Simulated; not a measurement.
## Ca on Zr(0001): change of the work function

Aim: the work function of Zr(0001) at several coverages of Ca (fcc site), and the dipole that each adsorbate carries.

Program: an electronic-structure code. Level of theory: plane-wave DFT, PBE, built-in PAW. Results are calculated unless marked as measured.

## 1. The starting structure

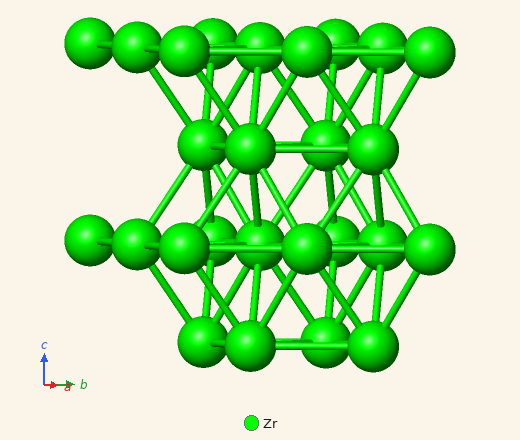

Start, viewed from the side, with the c axis up; zirconium green. 2×2×1 cells are drawn. Some periodic images of atoms are drawn too.

The cell holds 4 atoms: 4 Zr. Cell: a = 3.230 Å, b = 3.230 Å, c = 25.718 Å, α = 90.0°, β = 90.0°, γ = 60.0°. Vacuum lies along c.

## 2. The clean slab

The bare slab comes first, as the zero from which every change is counted. The two lowest layers are held at bulk places and the upper ones relax. The dipole correction removes the false field that a one-sided slab makes across the periodic vacuum, so each face gets a flat vacuum level of its own.

The input, input.yaml:

```yaml
crystal:
  lattice:
    - [3.23, 0.0, 0.0]
    - [1.615, 2.7972620542, 0.0]
    - [0.0, 0.0, 25.718085]
  atoms:
    - { symbol: Zr, position: [0.6666666667, 0.6666666667, 0.3499482951] }
    - { symbol: Zr, position: [0.0, 0.0, 0.449982765] }
    - { symbol: Zr, position: [0.6666666667, 0.6666666667, 0.550017235] }
    - { symbol: Zr, position: [0.0, 0.0, 0.6500517049] }
kpoints:
  mp_grid: { grid: [12, 12, 1] }
hamiltonian:
  xc: pbe
scf:
  occupations: { method: fermi_dirac, width: 0.1 }
  convergence: { dr2_threshold: 1.0e-08 }
efield:
  axis: 3
  dipole_correction: true
  ramp_position: 0.97
  ramp_width: 0.06
relax:
  f_tol: 0.02
  max_steps: 60
  constraints: [{ sites: [0, 1] }]
output:
  write_potential: true
  write_density: true
  volumetric_format: npy
```

On the command line:

```
> dft run input.yaml --threads 4 --pin off --max-ram 16384MiB --backend cpu --events-out ev --progress --plain --runs-dir out
```

Numbers of over 12 decimals in the logs are rounded to 6 here.

The program printed:

```text
Engine: dft, aarch64-unknown-linux-gnu
Pseudopotentials: kind: paw
Pseudopotential: Zr, paw, valence charge 12, recommended cutoff 420 eV (normal), Zr.paw
Functional definition: PBE
  parameter kappa = 0.804
  parameter beta = 0.066725
  exchange = pbe_x(kappa = kappa, mu = beta*pi^2/3)
  correlation = pbe_c(beta = beta)
Crystal: 4 atoms, lattice volume = 232.367 Å³
Basis set: ecut = 420 eV, 4609 PW (Γ), exchange–correlation on 48×48×360 points (8 copies of the dense FFT grid, shifted against one another)
Bands: 29, of which v1, the nominal top of the filled ones, is band 24 counted from 1 (23 counted from 0)
Symmetry: 6 space group operations
k-points: 19 of 144 (time reversal used)
Non-local potential: Zr, projectors of the file, l = 0: 3, l = 1: 2, l = 2: 2, l = 3: 2
PAW form: soft (Blöchl's): semilocal exchange-correlation on the pseudo side does not see the compensation charge
PAW one-centre angular grid: Zr, 590 points (default); XC on 64 Gauss nodes
Initial density: superposition of atomic densities (neutral atoms: chi_scale 0, normalization atom), corrected by the library's trained network
Initial wavefunctions: pseudopotential atomic-orbital guess
Functional: x = pbe(κ = 0.804, μ = 0.219515), c = pbe(β = 0.066725)
SCF iter   1: F=—  HF=-16733.557492 eV  |F-HF|=—  |Δ(HF+E_count)|=         —  Δρ=4.44e-3  dr2=5.33e-1  ethr=1.77e-3  p=-0.000 e·Å  D=-3.08e-14 V/Å  ΔV_dip=0.00 eV  dr2_dipole=1.07e-7  V_vac-E_F(+/−)=4.13/4.13 eV  ⟨swp⟩=5.6  Hψ=5350  notcnv=0
efield: sawtooth ramp at fractional position 0.9700 (set: `efield.ramp_position`, or a place that a band, a saddle search or an elastic batch's reference lends), width 0.0600; the density the first Hamiltonian is built on has a dipole p = -0.000 e·Å; the dipole correction subtracts the counter field D = -3.08e-14 V/Å, which shifts the + side's vacuum level by +0.00 eV against the − side's; the planar-averaged density in the ramp window peaks in size at 2.6e-5 e/Å³
automatic band count: the SCF goes on with 34 bands, as 29 were too few: the levels above may hold too much charge
preconditioner: auto → LDOS  [metal: Δε(μ)=0.039 eV  Ē_g=3.166 eV  σ=0.100 eV  W_gap=0.10  n_scr=16 (ndim 8)  ℏωp=9.7 eV  f_vac=0.521  D(μ)=7.16/eV (n_scr^D=48)  β→1.0]
SCF iter   2: F=—  HF=-16733.547518 eV  |F-HF|=—  |Δ(HF+E_count)|=   9.97e-3  Δρ=1.07e-3  dr2=7.25e-3  ethr=1.11e-3  p=0.000 e·Å  D=1.44e-5 V/Å  ΔV_dip=-0.00 eV  dr2_dipole=5.00e-9  V_vac-E_F(+/−)=4.15/4.15 eV  ⟨swp⟩=1.6  Hψ=814  notcnv=0
SCF iter   3: F=—  HF=-16733.548002 eV  |F-HF|=—  |Δ(HF+E_count)|=   4.84e-4  Δρ=4.15e-4  dr2=2.47e-3  ethr=1.51e-5  p=0.000 e·Å  D=3.77e-6 V/Å  ΔV_dip=-0.00 eV  dr2_dipole=2.24e-8  V_vac-E_F(+/−)=4.17/4.17 eV  ⟨swp⟩=2.7  Hψ=1033  notcnv=0
SCF iter   4: F=—  HF=-16733.548012 eV  |F-HF|=—  |Δ(HF+E_count)|=   9.41e-6  Δρ=1.52e-4  dr2=1.70e-4  ethr=5.15e-6  p=0.000 e·Å  D=2.31e-6 V/Å  ΔV_dip=-0.00 eV  dr2_dipole=6.00e-9  V_vac-E_F(+/−)=4.17/4.17 eV  ⟨swp⟩=1.5  Hψ=817  notcnv=0
SCF iter   5: F=—  HF=-16733.548025 eV  |F-HF|=—  |Δ(HF+E_count)|=   1.33e-5  Δρ=4.96e-5  dr2=8.66e-6  ethr=3.55e-7  p=0.000 e·Å  D=5.85e-7 V/Å  ΔV_dip=-0.00 eV  dr2_dipole=1.25e-10  V_vac-E_F(+/−)=4.18/4.18 eV  ⟨swp⟩=2.2  Hψ=881  notcnv=0
SCF iter   6: F=—  HF=-16733.547888 eV  |F-HF|=—  |Δ(HF+E_count)|=   1.38e-4  Δρ=1.68e-5  dr2=1.31e-6  ethr=1.80e-8  p=0.000 e·Å  D=4.06e-7 V/Å  ΔV_dip=-0.00 eV  dr2_dipole=7.59e-11  V_vac-E_F(+/−)=4.18/4.18 eV  ⟨swp⟩=2.1  Hψ=956  notcnv=0
SCF iter   7: F=—  HF=-16733.547888 eV  |F-HF|=—  |Δ(HF+E_count)|=   6.91e-7  Δρ=5.91e-6  dr2=1.27e-7  ethr=2.72e-9  p=0.000 e·Å  D=1.44e-7 V/Å  ΔV_dip=-0.00 eV  dr2_dipole=3.05e-11  V_vac-E_F(+/−)=4.18/4.18 eV  ⟨swp⟩=2.0  Hψ=906  notcnv=0
SCF iter   8: F=-16733.547888 eV  HF=-16733.547888 eV  |F-HF|=4.81e-8  |Δ(HF+E_count)|=   6.78e-8  Δρ=1.61e-6  dr2=6.80e-9  ethr=2.08e-11  p=0.000 e·Å  D=7.53e-8 V/Å  ΔV_dip=-0.00 eV  dr2_dipole=3.42e-12  V_vac-E_F(+/−)=4.18/4.18 eV  ⟨swp⟩=7.9  Hψ=4634  notcnv=0
SCF 1 converged in 8 iterations: F = -16733.547888 eV  dr2 = 6.80e-9
  greatest PAW one-centre occupation: 0.996 electrons in one spin orbital (limit 2), on the Zr atom at site 3 (counted from 0), in its partial waves of l = 0
relax step   1: F+E_penalty+E_count = -16733.54788850 eV  Δ(F+E_penalty+E_count) = +0.000e0 eV  max|allowed force component| = 6.086e-1 eV/Å  Δτ_max = 0.0000 Å  (8 SCF iters, accepted)
Bands: 34, of which v1, the nominal top of the filled ones, is band 24 counted from 1 (23 counted from 0)
Initial density: handed on by an earlier stage of this run
Initial wavefunctions: those handed on with the density
SCF iter   1: F=—  HF=-16733.682253 eV  |F-HF|=—  |Δ(HF+E_count)|=         —  Δρ=8.16e-3  dr2=2.95e0  ethr=3.10e-3  p=0.000 e·Å  D=1.77e-8 V/Å  ΔV_dip=-0.00 eV  dr2_dipole=4.96e-1  V_vac-E_F(+/−)=4.17/4.17 eV  ⟨swp⟩=3.9  Hψ=1617  notcnv=1
efield: sawtooth ramp at fractional position 0.9700 (set: `efield.ramp_position`, or a place that a band, a saddle search or an elastic batch's reference lends), width 0.0600; the density the first Hamiltonian is built on has a dipole p = 0.000 e·Å; the dipole correction subtracts the counter field D = 1.77e-8 V/Å, which shifts the + side's vacuum level by -0.00 eV against the − side's; the planar-averaged density in the ramp window peaks in size at 6.6e-7 e/Å³
preconditioner: auto → LDOS  [metal: Δε(μ)=0.013 eV  Ē_g=3.209 eV  σ=0.100 eV  W_gap=0.03  n_scr=16 (ndim 8)  ℏωp=9.7 eV  f_vac=0.523  D(μ)=6.61/eV (n_scr^D=36)  β→1.0]
SCF iter   2: F=—  HF=-16733.583613 eV  |F-HF|=—  |Δ(HF+E_count)|=   9.86e-2  Δρ=3.85e-3  dr2=1.51e-1  ethr=3.10e-3  p=0.006 e·Å  D=4.52e-3 V/Å  ΔV_dip=-0.12 eV  dr2_dipole=7.53e-3  V_vac-E_F(+/−)=4.08/4.19 eV  ⟨swp⟩=2.1  Hψ=1007  notcnv=0
SCF iter   3: F=—  HF=-16733.575182 eV  |F-HF|=—  |Δ(HF+E_count)|=   8.43e-3  Δρ=1.72e-3  dr2=3.30e-2  ethr=3.14e-4  p=0.002 e·Å  D=1.91e-3 V/Å  ΔV_dip=-0.05 eV  dr2_dipole=1.60e-3  V_vac-E_F(+/−)=4.14/4.19 eV  ⟨swp⟩=2.1  Hψ=1085  notcnv=0
SCF iter   4: F=—  HF=-16733.570447 eV  |F-HF|=—  |Δ(HF+E_count)|=   4.74e-3  Δρ=3.20e-4  dr2=1.62e-3  ethr=6.87e-5  p=0.003 e·Å  D=2.32e-3 V/Å  ΔV_dip=-0.06 eV  dr2_dipole=6.30e-4  V_vac-E_F(+/−)=4.12/4.18 eV  ⟨swp⟩=2.2  Hψ=884  notcnv=0
SCF iter   5: F=—  HF=-16733.570489 eV  |F-HF|=—  |Δ(HF+E_count)|=   4.20e-5  Δρ=8.70e-5  dr2=4.19e-5  ethr=3.38e-6  p=0.003 e·Å  D=2.22e-3 V/Å  ΔV_dip=-0.06 eV  dr2_dipole=4.77e-12  V_vac-E_F(+/−)=4.13/4.18 eV  ⟨swp⟩=1.8  Hψ=842  notcnv=0
[...]
SCF iter   2: F=—  HF=-16733.588224 eV  |F-HF|=—  |Δ(HF+E_count)|=   1.75e-2  Δρ=1.52e-3  dr2=1.85e-2  ethr=1.00e-3  p=0.000 e·Å  D=1.96e-4 V/Å  ΔV_dip=-0.01 eV  dr2_dipole=1.41e-3  V_vac-E_F(+/−)=4.18/4.18 eV  ⟨swp⟩=2.1  Hψ=746  notcnv=0
SCF iter   3: F=—  HF=-16733.587669 eV  |F-HF|=—  |Δ(HF+E_count)|=   5.55e-4  Δρ=9.07e-4  dr2=7.70e-3  ethr=3.86e-5  p=0.002 e·Å  D=1.21e-3 V/Å  ΔV_dip=-0.03 eV  dr2_dipole=1.54e-4  V_vac-E_F(+/−)=4.15/4.18 eV  ⟨swp⟩=2.0  Hψ=1095  notcnv=0
SCF iter   4: F=—  HF=-16733.586442 eV  |F-HF|=—  |Δ(HF+E_count)|=   1.23e-3  Δρ=2.74e-4  dr2=8.39e-4  ethr=1.60e-5  p=0.001 e·Å  D=8.17e-4 V/Å  ΔV_dip=-0.02 eV  dr2_dipole=2.72e-5  V_vac-E_F(+/−)=4.16/4.18 eV  ⟨swp⟩=2.4  Hψ=905  notcnv=0
SCF iter   5: F=—  HF=-16733.586355 eV  |F-HF|=—  |Δ(HF+E_count)|=   8.77e-5  Δρ=8.20e-5  dr2=6.18e-5  ethr=1.75e-6  p=0.001 e·Å  D=5.20e-4 V/Å  ΔV_dip=-0.01 eV  dr2_dipole=1.66e-7  V_vac-E_F(+/−)=4.17/4.18 eV  ⟨swp⟩=2.2  Hψ=858  notcnv=0
SCF iter   6: F=—  HF=-16733.586338 eV  |F-HF|=—  |Δ(HF+E_count)|=   1.64e-5  Δρ=1.74e-5  dr2=2.75e-6  ethr=1.29e-7  p=0.001 e·Å  D=4.48e-4 V/Å  ΔV_dip=-0.01 eV  dr2_dipole=4.50e-8  V_vac-E_F(+/−)=4.17/4.18 eV  ⟨swp⟩=2.4  Hψ=943  notcnv=0
SCF iter   7: F=—  HF=-16733.586204 eV  |F-HF|=—  |Δ(HF+E_count)|=   1.35e-4  Δρ=3.61e-6  dr2=7.10e-8  ethr=5.74e-9  p=0.001 e·Å  D=4.12e-4 V/Å  ΔV_dip=-0.01 eV  dr2_dipole=1.39e-8  V_vac-E_F(+/−)=4.17/4.18 eV  ⟨swp⟩=2.2  Hψ=939  notcnv=0
SCF iter   8: F=-16733.586204 eV  HF=-16733.586204 eV  |F-HF|=4.02e-9  |Δ(HF+E_count)|=   3.15e-8  Δρ=1.22e-6  dr2=9.25e-9  ethr=2.08e-11  p=0.001 e·Å  D=4.07e-4 V/Å  ΔV_dip=-0.01 eV  dr2_dipole=1.17e-9  V_vac-E_F(+/−)=4.17/4.18 eV  ⟨swp⟩=9.7  Hψ=4357  notcnv=0
SCF 3 converged in 8 iterations: F = -16733.586204 eV  dr2 = 9.25e-9
relax step   3: F+E_penalty+E_count = -16733.58620364 eV  Δ(F+E_penalty+E_count) = -1.585e-2 eV  max|allowed force component| = 5.321e-2 eV/Å  Δτ_max = 0.0631 Å  (8 SCF iters, accepted)
SCF iter   1: F=—  HF=-16733.587047 eV  |F-HF|=—  |Δ(HF+E_count)|=         —  Δρ=4.83e-4  dr2=5.16e-3  ethr=3.16e-4  p=0.001 e·Å  D=4.07e-4 V/Å  ΔV_dip=-0.01 eV  dr2_dipole=1.05e-5  V_vac-E_F(+/−)=4.17/4.18 eV  ⟨swp⟩=2.0  Hψ=1029  notcnv=0
efield: sawtooth ramp at fractional position 0.9700 (set: `efield.ramp_position`, or a place that a band, a saddle search or an elastic batch's reference lends), width 0.0600; the density the first Hamiltonian is built on has a dipole p = 0.001 e·Å; the dipole correction subtracts the counter field D = 4.07e-4 V/Å, which shifts the + side's vacuum level by -0.01 eV against the − side's; the planar-averaged density in the ramp window peaks in size at 5.7e-7 e/Å³
preconditioner: auto → LDOS  [metal: Δε(μ)=0.004 eV  Ē_g=3.183 eV  σ=0.100 eV  W_gap=0.01  n_scr=16 (ndim 8)  ℏωp=9.7 eV  f_vac=0.522  D(μ)=6.82/eV (n_scr^D=48)  β→1.0]
SCF iter   2: F=—  HF=-16733.586756 eV  |F-HF|=—  |Δ(HF+E_count)|=   2.91e-4  Δρ=2.72e-4  dr2=1.00e-3  ethr=1.08e-5  p=0.001 e·Å  D=9.51e-4 V/Å  ΔV_dip=-0.02 eV  dr2_dipole=2.26e-5  V_vac-E_F(+/−)=4.15/4.18 eV  ⟨swp⟩=2.1  Hψ=911  notcnv=0
SCF iter   3: F=—  HF=-16733.586698 eV  |F-HF|=—  |Δ(HF+E_count)|=   5.82e-5  Δρ=8.73e-5  dr2=6.36e-5  ethr=2.09e-6  p=0.001 e·Å  D=6.71e-4 V/Å  ΔV_dip=-0.02 eV  dr2_dipole=7.30e-7  V_vac-E_F(+/−)=4.16/4.18 eV  ⟨swp⟩=2.1  Hψ=839  notcnv=0
SCF iter   4: F=—  HF=-16733.586685 eV  |F-HF|=—  |Δ(HF+E_count)|=   1.23e-5  Δρ=2.43e-5  dr2=2.38e-6  ethr=1.32e-7  p=0.001 e·Å  D=6.62e-4 V/Å  ΔV_dip=-0.02 eV  dr2_dipole=5.91e-9  V_vac-E_F(+/−)=4.16/4.18 eV  ⟨swp⟩=2.1  Hψ=1056  notcnv=0
SCF iter   5: F=—  HF=-16733.586552 eV  |F-HF|=—  |Δ(HF+E_count)|=   1.33e-4  Δρ=6.36e-6  dr2=2.65e-7  ethr=4.97e-9  p=0.001 e·Å  D=6.28e-4 V/Å  ΔV_dip=-0.02 eV  dr2_dipole=9.33e-12  V_vac-E_F(+/−)=4.16/4.18 eV  ⟨swp⟩=2.1  Hψ=870  notcnv=0
SCF iter   6: F=—  HF=-16733.586552 eV  |F-HF|=—  |Δ(HF+E_count)|=   9.86e-8  Δρ=2.51e-6  dr2=6.68e-8  ethr=5.53e-10  p=0.001 e·Å  D=6.03e-4 V/Å  ΔV_dip=-0.02 eV  dr2_dipole=4.39e-9  V_vac-E_F(+/−)=4.16/4.18 eV  ⟨swp⟩=2.4  Hψ=944  notcnv=0
SCF iter   7: F=-16733.586552 eV  HF=-16733.586552 eV  |F-HF|=1.51e-9  |Δ(HF+E_count)|=   6.61e-9  Δρ=9.70e-7  dr2=6.99e-9  ethr=2.08e-11  p=0.001 e·Å  D=5.86e-4 V/Å  ΔV_dip=-0.02 eV  dr2_dipole=4.53e-10  V_vac-E_F(+/−)=4.16/4.18 eV  ⟨swp⟩=7.0  Hψ=4305  notcnv=0
SCF 4 converged in 7 iterations: F = -16733.586552 eV  dr2 = 6.99e-9
relax step   4: F+E_penalty+E_count = -16733.58655243 eV  Δ(F+E_penalty+E_count) = -3.488e-4 eV  max|allowed force component| = 8.148e-3 eV/Å  Δτ_max = 0.0117 Å  (7 SCF iters, accepted)
NSCF: frozen V_eff on 19 k-points
the band table was solved once a step of the walk had ended and its energy, with any forces and stress, was formed, with the checks that follow a solve (2926 applications of the Hamiltonian). They found nothing against the state; the energy, forces and stress were not computed again (output.eigenvalues in the input reference)
WARN: The input density's exchange-correlation potential varies sharply where the density is thin. Do not read a vacuum level from v_tot or v_xc, or from such a field of the output density. On a cell that repeats whose density bears no net charge and no dipole along the vacuum's axis use v_es (v_loc + v_h of the components); under efield.dipole_correction with no amplitude use v_es + v_field, which holds any external [...]
SCF converged after 7 iterations
Free energy (F): -16733.586552 eV
Harris-Foulkes:  -16733.586552 eV  (|F-HF|=1.51e-9)
Internal energy: -16733.365929 eV  (E = F + TS)
E sigma→0 (E₀):  -16733.476241 eV
Entropy (-TS):   -0.220623 eV (-55.156 meV/atom)
Fermi energy:    3.221640 eV
Dipole field:    D = 0.000559 V/Å  (p = 0.000718 e·Å, saw-weighted, corrected)
Work function:   Φ+ = 4.1653 eV   Φ− = 4.1797 eV
Levels:          The Fermi level and band energies are counted from a zero that moves with the ramp; work functions are not
--- Per-component energies (eV) ---
  E_band       = -903.791513
  E_kinetic    = 1326.002277
  E_local      = -39066.160086  (includes V_loc(G=0)·N_el)
  E_nonlocal   = 323.579392
  E_hartree    = 18796.930132
  E_xc         = -642.831300
  E_vxc        = -758.598659  (∫ρ·V_xc dr)
  E_paw        = -11816.668411  (= ΣΔE_a)
  E_vpaw       = -322.475559  (= ΣTr[D̂ρ^β])
  E_aug_tail   = 0.000098  (compensation charges beyond the density's cutoff)
  E_efield     = 0.000000  (sawtooth field / dipole correction)
  E_vefield    = -0.000443  (∫n·V_field dr)
  E_ewald      = 14345.781969
  E_smearing   = -0.220623  (= −TS)
  E_closure    = -0.000000  (closes the sum)
  Σ components = -16733.586552   (vs F -16733.586552, Δ=0.00e0)
--- Forces (eV/Å), atoms counted from 1 ---
  atom   1  Zr     0.00000000    -0.00000000     0.45026784
  atom   2  Zr    -0.00000000     0.00000000    -0.44766617
  atom   3  Zr     0.00000000    -0.00000000    -0.00814803
  atom   4  Zr     0.00000000     0.00000000     0.00554616
  max |Σ_I F_I| component: 2.11e-7 eV/Å
--- Band table (eV; the first three rows and the last of 19) ---
  k-point 0: bands = [... 20 lower, 2.9732, 3.2750, 3.7893, 3.8564, 3.9939, 3.9939, 4.0865, 4.0865, ... 6 higher]
  k-point 1: bands = [... 20 lower, 2.8778, 3.2564, 3.5627, 3.6203, 3.8534, 3.9788, 4.1411, 4.2093, ... 6 higher]
  k-point 2: bands = [... 20 lower, 2.5727, 2.9194, 3.0801, 3.3553, 3.5026, 3.6525, 4.0458, 4.2786, ... 6 higher]
  k-point 18: bands = [... 20 lower, 2.1808, 2.4031, 2.4729, 3.2680, 3.2803, 3.3333, 3.3858, 3.4952, ... 6 higher]
--- Relaxed structure (4 steps of the walk, 4 accepted, 0 SCFs on fresh bases) ---
  F+E_penalty+E_count = -16733.58655243 eV   max|allowed force component| = 8.148e-3 eV/Å
  atoms:
    - { symbol: Zr, position: [0.666667, 0.666667, 0.3499482951] }
    - { symbol: Zr, position: [0.0, 0.0, 0.449982765] }
    - { symbol: Zr, position: [0.666667, 0.666667, 0.553889] }
    - { symbol: Zr, position: [-1.312544036259049e-18, -4.428134411977808e-19, 0.648750] }
```

Wall time 11 s (4 threads of Arm Neoverse V2, shared host); peak memory 0.56 GiB.

Relaxation path:

```csv
step,energy less that of the first step (eV),largest force component (eV/Å)
1,0.0000,0.6086
2,-0.0225,0.4689
3,-0.0383,0.0532
4,-0.0387,0.0081
```

The run keeps the 6 symmetry operations that it works with, so distortions that break them were not tested.

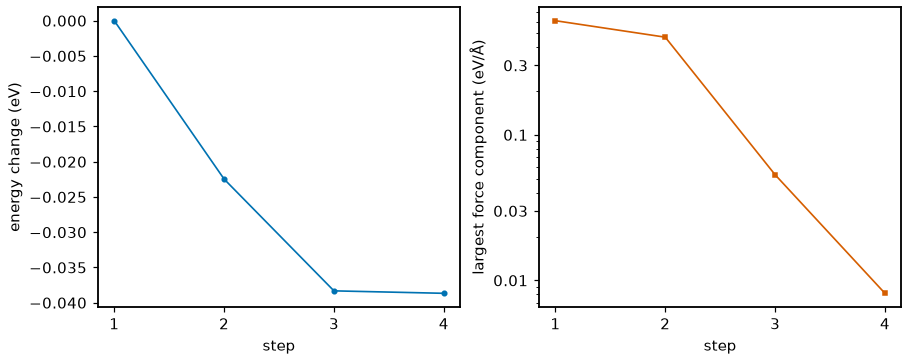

Energy and largest force along the relaxation.

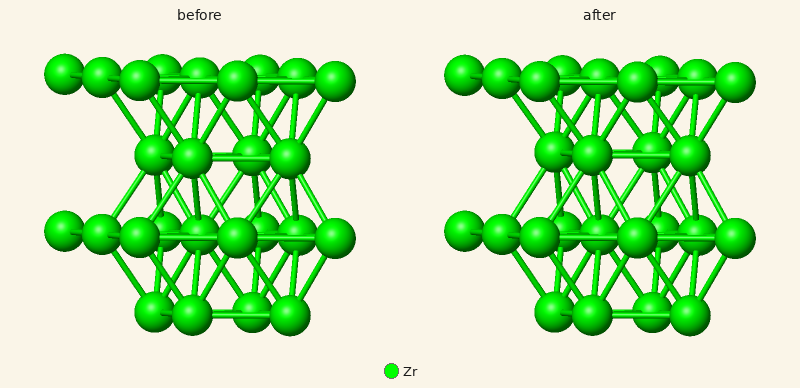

The structure before and after the relaxation, drawn at the same scale.

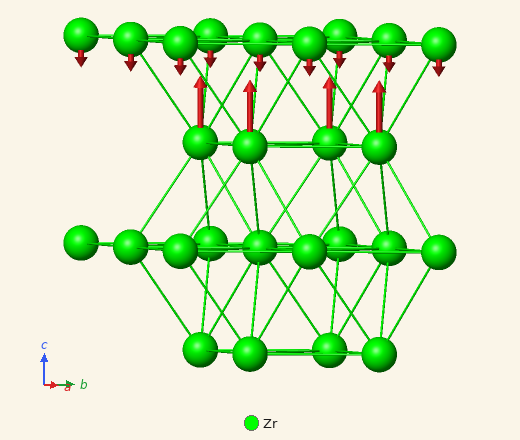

Displacements in the relaxation, exaggerated; the longest in the cell stands for 0.10 Å. 2×2×1 cells are drawn. Some periodic images of atoms are drawn too.

The atoms that moved most (Å):

```csv
atom,dx,dy,dz,length
Zr3,0.000,0.000,0.100,0.100
Zr4,0.000,0.000,-0.033,0.033
```

Numbers from this step:

| Item | Value |
| --- | --- |
| energy at zero smearing | -16733.4762 eV |
| work function, upper face | 4.165 eV |
| dipole along the normal | 7.18e-4 e·Å |

Running mean over 2.573 Å of the planar mean; the ramp of the sawtooth is left out. Table of electron's electrostatic potential energy less the Fermi level by z:

```csv
z (Å),electron's electrostatic potential energy less the Fermi level (eV)
4,4.18
5,4.15
6,3.92
7,2.15
8,-5.14
9,-8.45
10,-8.32
11,-8.29
12,-8.16
13,-7.60
14,-8.25
15,-9.02
16,-9.04
17,-8.19
18,-2.56
19,3.09
20,4.03
21,4.15
22,4.16
```

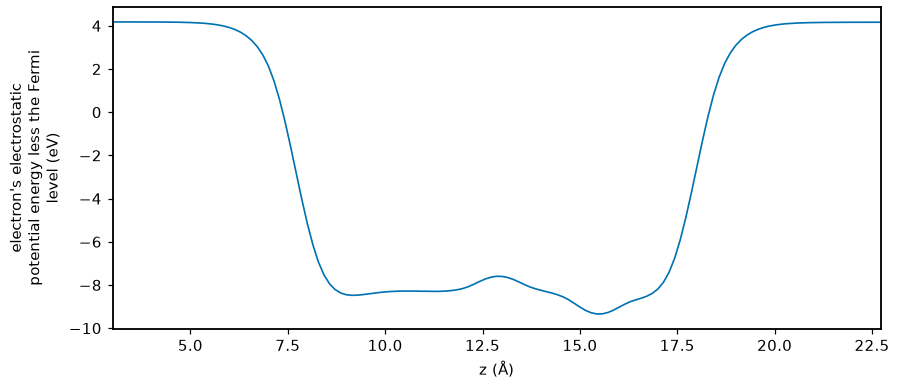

Electron's electrostatic potential energy less the Fermi level, plotted against z.

The relaxation took 4 steps and lowered the energy by 0.039 eV; the largest force on the free atoms ends at 0.0081 eV/Å.

The work function of the upper face is 4.17 eV.

(Part 1 of 4 ends here.)

[Logs are printed without paths, hosts, clocks, repeated set-up lines and the standing remarks that a program may print on its own settings, such as how far it seeks lower states.]

[Hosts, paths, dates, database ids (printed as entryN), source tags and the programs' standing remarks are cut or masked in the printed files.]

[Maps of the electrostatic potential energy from the program leave out the sawtooth potential of an applied field or a dipole correction, so their vacuum need not be flat; planar profiles and work functions include it.]
